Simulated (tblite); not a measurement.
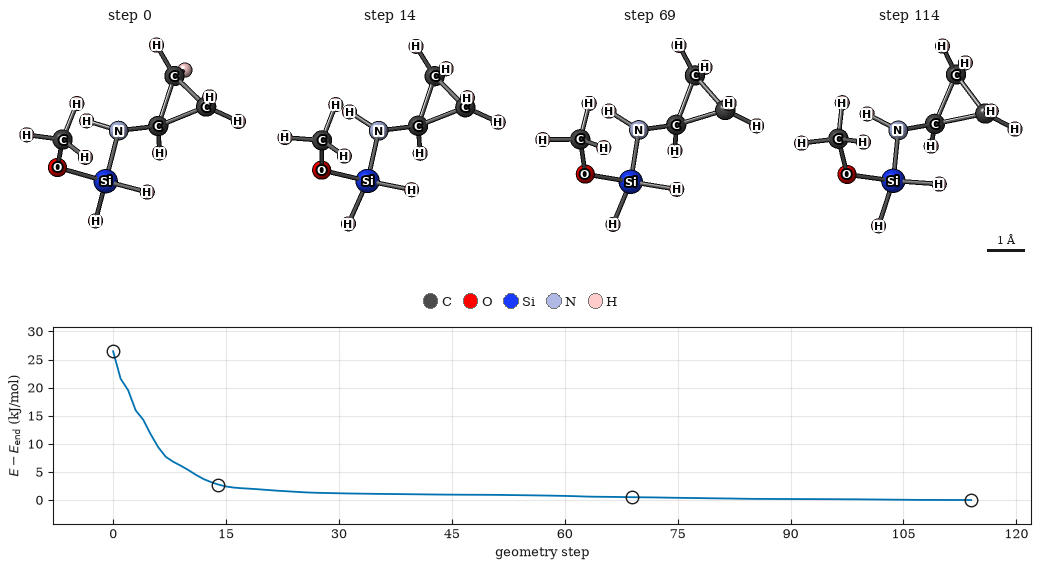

Frames of a relaxation of C₄H₁₁NOSi, marked on the history of the run. A ball-and-stick model, seen from a free direction.

Method: GFN2-xTB geometry optimisation, gas phase (tblite 0.8.0). 

Describe the path.

The largest move after the best rigid fit is that of an H atom, 0.49 Å. Largest moves by element: H 0.49 Å, O 0.36 Å, C 0.22 Å, Si 0.21 Å, N 0.04 Å. Near-neighbour distances that change, for instance: C–N 1.458 → 1.426 Å, H–N 1.034 → 1.012 Å, C–O 1.416 → 1.394 Å, O–Si 1.644 → 1.623 Å. Bond angles that change, for instance: O–Si–H 111.1° → 97.8°, Si–N–H 105.9° → 116.6°, N–Si–H 107.7° → 117.5°. The energy falls by 26.5 kJ/mol in 114 geometry steps. Cost: 1.3 s on 1 thread of Arm Neoverse N1, with other jobs on the host. From step 0 to 14: an H atom moves most (0.34 Å), energy −23.7 kJ/mol. From step 14 to 69: an H atom moves most (0.25 Å), energy −2.24 kJ/mol. From step 69 to 114: an H atom moves most (0.23 Å), energy −0.50 kJ/mol.

| step | E − E(0), kJ/mol |
| --- | --- |
| 0 | 0.00 |
| 1 | -4.89 |
| 2 | -6.94 |
| 3 | -10.51 |
| 4 | -12.18 |
| 5 | -14.78 |
| 6 | -17.08 |
| 7 | -18.78 |
| 8 | -19.67 |
| 9 | -20.37 |
| 10 | -21.14 |
| 15 | -24.06 |
| 21 | -24.73 |
| 26 | -25.14 |
| 32 | -25.32 |
| 37 | -25.40 |
| 43 | -25.49 |
| 48 | -25.54 |
| 54 | -25.61 |
| 59 | -25.71 |
| 65 | -25.90 |
| 70 | -25.98 |
| 76 | -26.09 |
| 81 | -26.19 |
| 87 | -26.28 |
| 92 | -26.31 |
| 98 | -26.34 |
| 103 | -26.40 |
| 109 | -26.46 |
| 114 | -26.47 |
